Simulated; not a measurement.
# 1T-MgF2 bilayer (AB) in a perpendicular field, part 3 of 4

Wanted: the out-of-plane response of the 1T-MgF2 bilayer (AB). A positive field points along +c.

Plane-wave DFT, PBE-D4, built-in PAW.

So far. Step 8 (Atoms held, field 0.35 V/Å): The dipole is 0.0657 e·Å, and the gap 6.513 eV.

### 9. Response, atoms held

This step: plane-wave DFT, PBE-D4, built-in PAW; response to a field along the normal, atoms held.

The dipoles give the slope, and the difference of two potentials shows where the field is screened.

Numbers from this step:

| Quantity | Value |
| --- | --- |
| equivalent conductor thickness p/(ε₀AE) | 4.060 Å |
| distance between the outer atoms | 6.202 Å |

The dipole of the cell by applied field:

| applied field (V/Å) | dipole of the cell (e·Å) |
| --- | --- |
| -0.200 | -0.0376 |
| -0.100 | -0.0188 |
| 0.000 | -3.5e-7 |
| 0.100 | 0.0188 |
| 0.200 | 0.0376 |
| 0.350 | 0.0657 |

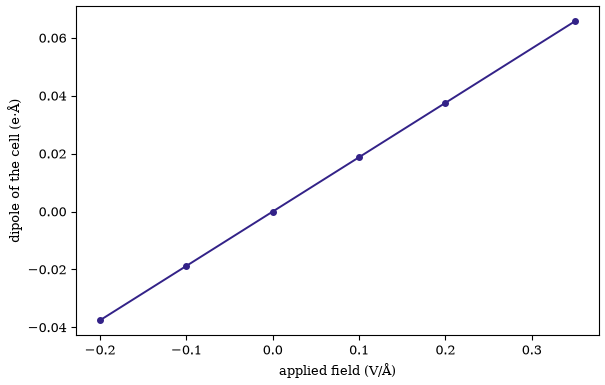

Dipole of the cell, plotted against applied field.

Local field over the applied field, running mean. From the potentials at -0.1 and 0.1 V/Å; running mean over 2.5 Å. Local field over applied field against z:

| z (Å) | local field over applied field |
| --- | --- |
| 5 | 1.000 |
| 6 | 0.996 |
| 7 | 0.945 |
| 8 | 0.745 |
| 9 | 0.540 |
| 10 | 0.441 |
| 11 | 0.545 |
| 12 | 0.607 |
| 13 | 0.568 |
| 14 | 0.449 |
| 15 | 0.505 |
| 16 | 0.698 |
| 17 | 0.915 |
| 18 | 0.992 |
| 19 | 1.000 |
| 20 | 1.000 |

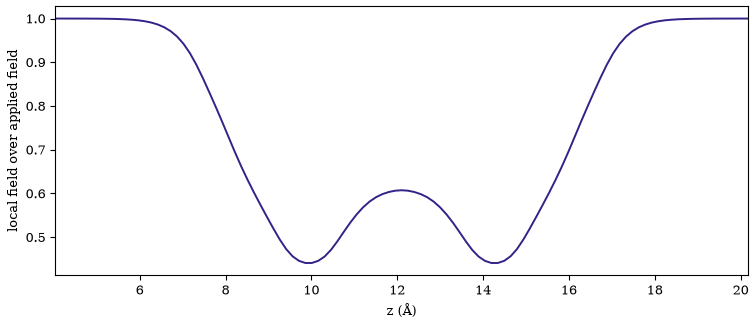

Local field over applied field, plotted against z.

The induced electron density oscillates, so the rows of the table below give means over windows of 1 Å about each position, cut where the curve ends. Its maxima inside the range that stand out by 2 % of the span (Å: e/Å³ per V/Å): 8.4: 0.00326, 9.1: 0.001, 10.3: 0.00118, 11.1: -3.9e-4, 12.7: 0.00287, 13.4: 0.001, 14.6: 0.00124, 15.2: -4.2e-4. Its minima: 9.0: 4.2e-4, 9.6: -0.00124, 10.8: -0.001, 11.5: -0.00287, 13.1: 3.9e-4, 13.9: -0.00118, 15.1: -0.001, 15.8: -0.00326.

Electrons, planar mean, per unit field. The induced electron density by z; means over each step:

| z (Å) | induced electron density (e/Å³ per V/Å) |
| --- | --- |
| 5 | 1.1e-6 |
| 6 | 2.0e-5 |
| 7 | 3.0e-4 |
| 8 | 0.00214 |
| 9 | 7.4e-4 |
| 10 | 6.3e-5 |
| 11 | -0.00113 |
| 12 | -5.1e-4 |
| 13 | 0.00158 |
| 14 | -2.2e-4 |
| 15 | -9.4e-5 |
| 16 | -0.00237 |
| 17 | -4.9e-4 |
| 18 | -3.6e-5 |
| 19 | -1.9e-6 |
| 20 | -1.3e-7 |

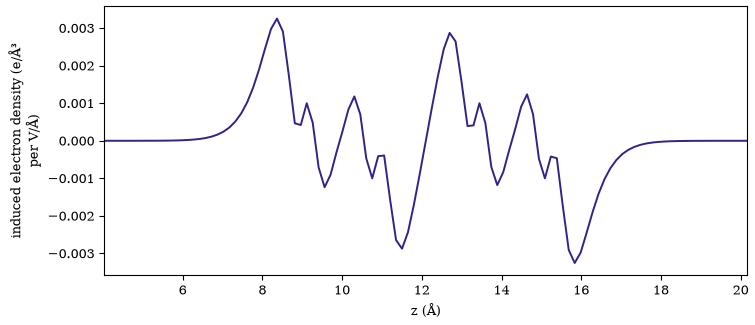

Induced electron density, plotted against z.

The smaller of the gaps on the path and on the k-mesh, counted as 0 under 0.03 eV; in a wide-gap layer a fall can come from a state in the tilted vacuum. Gap against applied field:

| applied field (V/Å) | gap (eV) |
| --- | --- |
| -0.200 | 6.90 |
| -0.100 | 7.08 |
| 0.000 | 7.15 |
| 0.100 | 7.08 |
| 0.200 | 6.90 |
| 0.350 | 6.51 |

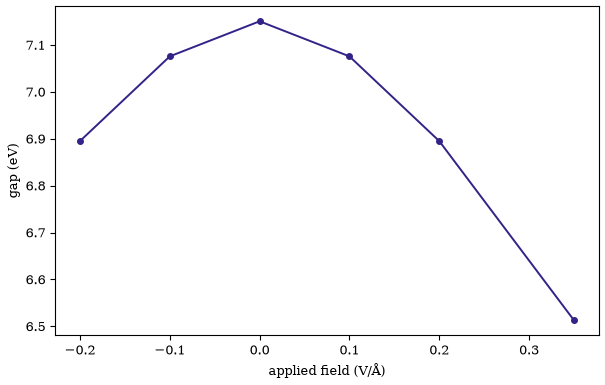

Gap, plotted against applied field.

By hand: between -0.1 and 0.1 V/Å the dipole changes by 0.03755 e·Å, a slope of 0.1878 e·Å²/V. A perfect conductor of thickness t has p = ε₀AEt, so t = 180.95 × 0.1878 / 8.368 = 4.06 Å (e/ε₀ = 180.95 V·Å, A in Å²).

The induced dipole is that of a conductor 4.06 Å thick.

### 10. Field on, atoms free, field 0.1 V/Å

This step: plane-wave DFT, PBE-D4, built-in PAW.

Now the atoms may follow the field. A weak field makes forces of meV/Å to tens of meV/Å, so the force tolerance is set well below the usual one.

The input, input.yaml:

```yaml
crystal:
  lattice:
    - [3.1084655925, 0.0, 0.0]
    - [-1.5542327963, 2.6920101699, 0.0]
    - [0.0, 0.0, 24.2017024661]
  atoms:
    - { symbol: F, position: [0.6666666667, 0.3333333333, 0.3718746651] }
    - { symbol: Mg, position: [0.0, 0.0, 0.4107609957] }
    - { symbol: F, position: [0.3333333333, 0.6666666667, 0.4493378286] }
    - { symbol: F, position: [0.0, 0.0, 0.5506621714] }
    - { symbol: Mg, position: [0.3333333333, 0.6666666667, 0.5892390043] }
    - { symbol: F, position: [0.6666666667, 0.3333333333, 0.6281253349] }
kpoints:
  mp_grid: { grid: [12, 12, 1] }
hamiltonian:
  xc: pbe
  dispersion: d4
scf:
  occupations: { method: fermi_dirac, width: 0.05 }
  convergence: { dr2_threshold: 1.0e-10 }
efield:
  axis: 3
  dipole_correction: true
  ramp_position: 0.97
  ramp_width: 0.06
  amplitude: 0.1
relax:
  f_tol: 0.001
  max_steps: 60
output:
  write_potential: true
  write_density: true
  volumetric_format: npy
```

Command:

```
$ dft run input.yaml --threads 2 --pin off --max-ram 3072MiB --backend cpu --events-out ev --progress --plain --runs-dir out
```

Numbers of over 12 decimals in the logs are rounded to 6 here.

The program printed:

```text
[...]
Crystal: 6 atoms, lattice volume = 202.520 Å³
Basis set: ecut = 420 eV, 3933 PW (Γ), exchange–correlation on 48×48×324 points (8 copies of the dense FFT grid, shifted against one another)
Bands: 30, of which v1, the nominal top of the filled ones, is band 24 counted from 1 (23 counted from 0)
Symmetry: 6 space group operations
k-points: 19 of 144 (time reversal used)
[...]
SCF iter   1: F=—  HF=-7093.530583 eV  |F-HF|=—  |Δ(HF+E_count)|=         —  Δρ=7.00e-2  dr2=8.84e0  ethr=3.10e-3  p=0.036 e·Å  D=3.23e-2 V/Å  ΔV_dip=-0.78 eV  dr2_dipole=4.97e-4  V_vac-E_F(+/−)=9.23/7.87 eV  ⟨swp⟩=8.7  Hψ=3025  notcnv=0
[...]
SCF iter  12: F=-7090.889575 eV  HF=-7090.889575 eV  |F-HF|=1.18e-11  |Δ(HF+E_count)|=  2.91e-11  Δρ=1.10e-7  dr2=1.31e-11  ethr=1.00e-12  p=0.019 e·Å  D=1.68e-2 V/Å  ΔV_dip=-0.41 eV  dr2_dipole=1.24e-13  V_vac-E_F(+/−)=6.84/5.10 eV  ⟨swp⟩=7.9  Hψ=2954  notcnv=0
SCF 1 converged in 12 iterations: F = -7090.889575 eV  dr2 = 1.31e-11
[...]
relax step   1: F+E_penalty+E_count = -7090.88957542 eV  Δ(F+E_penalty+E_count) = +0.000e0 eV  max|allowed force component| = 8.915e-2 eV/Å  Δτ_max = 0.0000 Å  (12 SCF iters, accepted)
[...]
SCF iter   7: F=-7090.889940 eV  HF=-7090.889940 eV  |F-HF|=1.03e-10  |Δ(HF+E_count)|=   1.11e-9  Δρ=2.52e-7  dr2=6.27e-11  ethr=1.00e-12  p=0.024 e·Å  D=2.10e-2 V/Å  ΔV_dip=-0.51 eV  dr2_dipole=4.08e-17  V_vac-E_F(+/−)=6.79/5.15 eV  ⟨swp⟩=6.4  Hψ=3471  notcnv=0
SCF 2 converged in 7 iterations: F = -7090.889940 eV  dr2 = 6.27e-11
relax step   2: F+E_penalty+E_count = -7090.88994024 eV  Δ(F+E_penalty+E_count) = -3.648e-4 eV  max|allowed force component| = 4.744e-2 eV/Å  Δτ_max = 0.0026 Å  (7 SCF iters, accepted)
SCF iter   1: F=—  HF=-7090.890025 eV  |F-HF|=—  |Δ(HF+E_count)|=         —  Δρ=9.45e-5  dr2=1.13e-4  ethr=1.79e-6  p=0.024 e·Å  D=2.10e-2 V/Å  ΔV_dip=-0.51 eV  dr2_dipole=4.95e-5  V_vac-E_F(+/−)=6.79/5.15 eV  ⟨swp⟩=2.1  Hψ=1184  notcnv=0  defer=23
[...]
SCF iter   8: F=-7090.890083 eV  HF=-7090.890083 eV  |F-HF|=3.37e-11  |Δ(HF+E_count)|=  2.36e-11  Δρ=1.55e-7  dr2=3.03e-11  ethr=1.00e-12  p=0.029 e·Å  D=2.58e-2 V/Å  ΔV_dip=-0.63 eV  dr2_dipole=3.77e-13  V_vac-E_F(+/−)=6.73/5.22 eV  ⟨swp⟩=7.8  Hψ=2992  notcnv=0
SCF 3 converged in 8 iterations: F = -7090.890083 eV  dr2 = 3.03e-11
relax step   3: F+E_penalty+E_count = -7090.89008284 eV  Δ(F+E_penalty+E_count) = -1.426e-4 eV  max|allowed force component| = 5.982e-4 eV/Å  Δτ_max = 0.0023 Å  (8 SCF iters, accepted)
[...]
the band table was solved once a step of the walk had ended and its energy, with any forces and stress, was formed, with the checks that follow a solve (3635 applications of the Hamiltonian). They found nothing against the state; the energy, forces and stress were not computed again (output.eigenvalues in the input reference)
[...]
SCF converged after 8 iterations
Free energy (F): -7090.890083 eV
[...]
Internal energy: -7090.890083 eV  (E = F + TS)
E sigma→0 (E₀):  -7090.890083 eV
Fermi energy:    -2.124141 eV
Dipole field:    D = 0.025842 V/Å  (p = 0.028922 e·Å, saw-weighted, corrected)
Work function:   not extracted (applied field tilts the vacuum); planar V_es + V_field profile in the machine report
[...]
--- Forces (eV/Å), atoms counted from 1 ---
  atom   1  F      0.00000000    -0.00000000    -0.00012594
  atom   2  Mg    -0.00000000    -0.00000000    -0.00030986
  atom   3  F      0.00000000     0.00000000     0.00059774
  atom   4  F     -0.00000000    -0.00000000    -0.00057193
  atom   5  Mg    -0.00000000    -0.00000000     0.00024060
  atom   6  F      0.00000000     0.00000000     0.00016642
  max |Σ_I F_I| component: 2.97e-6 eV/Å
--- Band table (eV; the first three rows and the last of 19) ---
  k-point 0: bands = [... 20 lower, -6.3753, -6.2491, -6.2491, -5.8777, 1.3493, 2.0874, 3.2253, 3.7155, ... 2 higher]
  k-point 1: bands = [... 20 lower, -6.3873, -6.2604, -6.2319, -5.8321, 1.5957, 2.2928, 3.3698, 3.8610, ... 2 higher]
  k-point 2: bands = [... 20 lower, -6.4233, -6.2920, -6.0722, -5.7845, 2.2624, 2.8610, 3.7968, 4.2925, ... 2 higher]
  k-point 18: bands = [... 20 lower, -6.2368, -6.2159, -6.1182, -6.0808, 7.6115, 7.7343, 7.7586, 8.1528, ... 2 higher]
--- Relaxed structure (3 steps of the walk, 3 accepted, 0 SCFs on fresh bases) ---
  F+E_penalty+E_count = -7090.89008284 eV   max|allowed force component| = 5.982e-4 eV/Å
  atoms:
    - { symbol: F, position: [0.666667, 0.333333, 0.371821] }
    - { symbol: Mg, position: [1.2013304499278596e-19, 0, 0.410942] }
    - { symbol: F, position: [0.333333, 0.666667, 0.449279] }
    - { symbol: F, position: [0, 0, 0.550562] }
    - { symbol: Mg, position: [0.333333, 0.666667, 0.589372] }
    - { symbol: F, position: [0.666667, 0.333333, 0.628024] }
```

Run time: 54 s. Hardware: 2 threads of Arm Neoverse N1, shared host; peak memory 0.41 GiB.

No atom moved by 0.005 Å in the relaxation.

Numbers from this step:

| Property | Result |
| --- | --- |
| gap on the k-mesh | 7.133 eV |
| dipole along the normal | 0.02892 e·Å |

The relaxation took 3 steps and lowered the energy by 5.1e-4 eV; the largest force on the free atoms ends at 6.0e-4 eV/Å.

The dipole is 0.0289 e·Å, and the gap on the mesh 7.133 eV.

### 11. Relaxing in the field, field -0.1 V/Å

The opposite sign, again from the field-free geometry; the difference of the two cancels what relaxes without a field.

input.yaml, as its differences from that of step 10:

```diff
@@ -25,3 +25,3 @@
   ramp_width: 0.06
-  amplitude: 0.1
+  amplitude: -0.1
 relax:
```

The program printed:

```text
[...]
Crystal: 6 atoms, lattice volume = 202.520 Å³
Basis set: ecut = 420 eV, 3933 PW (Γ), exchange–correlation on 48×48×324 points (8 copies of the dense FFT grid, shifted against one another)
Bands: 30, of which v1, the nominal top of the filled ones, is band 24 counted from 1 (23 counted from 0)
Symmetry: 6 space group operations
k-points: 19 of 144 (time reversal used)
[...]
F+E_penalty+E_count = -7090.89008284 eV   max|allowed force component| = 6.147e-4 eV/Å
  atoms:
    - { symbol: F, position: [0.666667, 0.333333, 0.371976] }
    - { symbol: Mg, position: [0, 0, 0.410628] }
    - { symbol: F, position: [0.333333, 0.666667, 0.449438] }
    - { symbol: F, position: [0, 0, 0.550721] }
    - { symbol: Mg, position: [0.333333, 0.666667, 0.589058] }
    - { symbol: F, position: [0.666667, 0.333333, 0.628179] }
[key lines of the parts left out:]
SCF converged after 8 iterations
Free energy (F): -7090.890083 eV
Fermi energy:    -2.124143 eV
Dipole field:    D = -0.025843 V/Å  (p = -0.028923 e·Å, saw-weighted, corrected)
```

Elapsed: 48 s, on 2 threads; peak memory 0.41 GiB.

Hardly anything moved in the relaxation; the energy changed by under 0.2 meV an atom.

This step gave:

| Item | Value |
| --- | --- |
| dipole along the normal | -0.02892 e·Å |

The relaxation took 3 steps and lowered the energy by 5.1e-4 eV; the largest force on the free atoms ends at 6.1e-4 eV/Å.

The dipole is -0.0289 e·Å, and the gap on the mesh 7.133 eV.

### 12. Response, atoms relaxed

This step: plane-wave DFT, PBE-D4, built-in PAW; response to a field along the normal, atoms relaxed.

The same analysis on the two relaxed runs holds the ionic part too; their mesh is coarser, so small differences from the held value can come from that.

Numbers from this step:

| Property | Result |
| --- | --- |
| equivalent conductor thickness p/(ε₀AE) | 6.254 Å |
| distance between the outer atoms | 6.201 Å |

The dipole of the cell by applied field:

| applied field (V/Å) | dipole of the cell (e·Å) |
| --- | --- |
| -0.1000 | -0.0289 |
| 0.1000 | 0.0289 |

The local field over applied field oscillates, so the rows of the table below give means over windows of 1.79 Å about each position, cut where the curve ends. Its maxima inside the range that stand out by 2 % of the span (Å: value): 8.2: 0.934, 10.0: 0.145, 11.7: 0.740, 12.5: 0.740, 14.2: 0.145, 16.0: 0.934. Its minima: 7.5: 0.802, 9.1: -0.149, 10.8: -0.161, 12.1: 0.674, 13.4: -0.161, 15.1: -0.149, 16.7: 0.802.

Local field over the applied field, running mean. From the potentials at -0.1 and 0.1 V/Å; running mean over 2.5 Å. Table of local field over applied field by z; means over each step:

| z (Å) | local field over applied field |
| --- | --- |
| 4.93 | 0.999 |
| 6.72 | 0.926 |
| 8.51 | 0.479 |
| 10.30 | 0.0297 |
| 12.09 | 0.646 |
| 13.88 | 0.0353 |
| 15.67 | 0.467 |
| 17.46 | 0.923 |
| 19.25 | 0.999 |

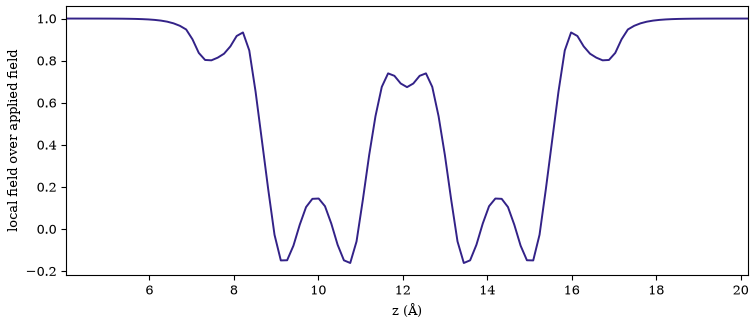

Local field over applied field, plotted against z.

The induced electron density oscillates, so the rows of the table below give means over windows of 1.49 Å about each position, cut where the curve ends. Its maxima inside the range that stand out by 2 % of the span (Å: e/Å³ per V/Å): 8.7: 0.0372, 10.2: 0.147, 13.0: 0.0384, 14.5: 0.150. Its minima: 9.7: -0.150, 11.2: -0.0384, 14.0: -0.147, 15.5: -0.0372.

Electrons, planar mean, per unit field. The induced electron density by z; means over each step:

| z (Å) | induced electron density (e/Å³ per V/Å) |
| --- | --- |
| 4.78 | 7.4e-7 |
| 6.27 | 5.9e-5 |
| 7.76 | 0.00528 |
| 9.25 | -0.0397 |
| 10.74 | 0.0381 |
| 12.23 | 0.00487 |
| 13.72 | -0.0334 |
| 15.21 | 0.0270 |
| 16.70 | -0.00223 |
| 18.19 | -2.9e-5 |
| 19.68 | -4.1e-7 |

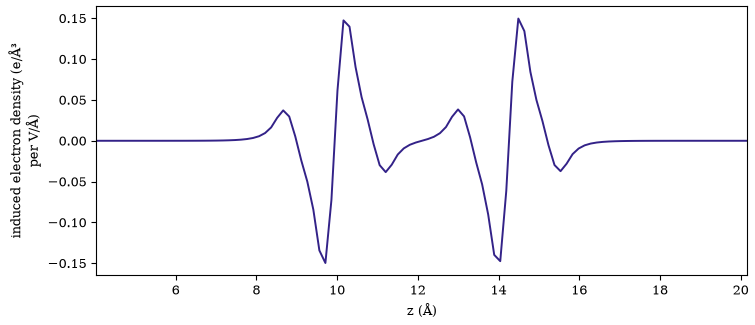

Induced electron density against z.

The induced dipole is that of a conductor 6.25 Å thick.

(Continued in part 4 of 4.)

[Logs are printed without paths, hosts, clocks, repeated set-up lines and the standing remarks that a program may print on its own settings, such as how far it seeks lower states.]

[Hosts, paths, dates, database ids (printed as entryN), source tags and the programs' standing remarks are cut or masked in the printed files.]

[Maps of the electrostatic potential energy from the program leave out the sawtooth potential of an applied field or a dipole correction, so their vacuum need not be flat; planar profiles and work functions include it.]
